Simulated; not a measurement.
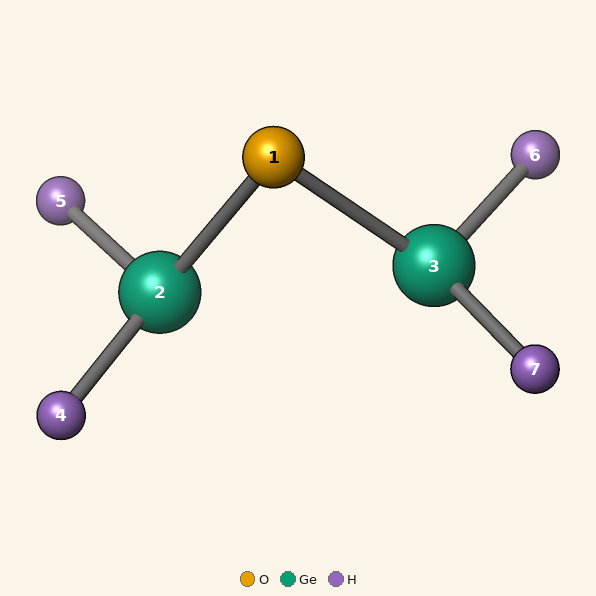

The atoms are numbered. Computed geometry: PBE-D4/def2-SVP optimisation. No frequency run is at hand to confirm it as a minimum.

Estimate the angles Ge2–O1–Ge3, O1–Ge2–H4, H4–Ge2–H5.

```csv
angle,degrees
Ge2–O1–Ge3,77.6
O1–Ge2–H4,112.4
H4–Ge2–H5,112.9
```

Cost: the run behind this (7 atoms in its input) took 11 s (wall time) on 2 threads of Arm Neoverse V1. The host was shared with other jobs. The program was a development build.
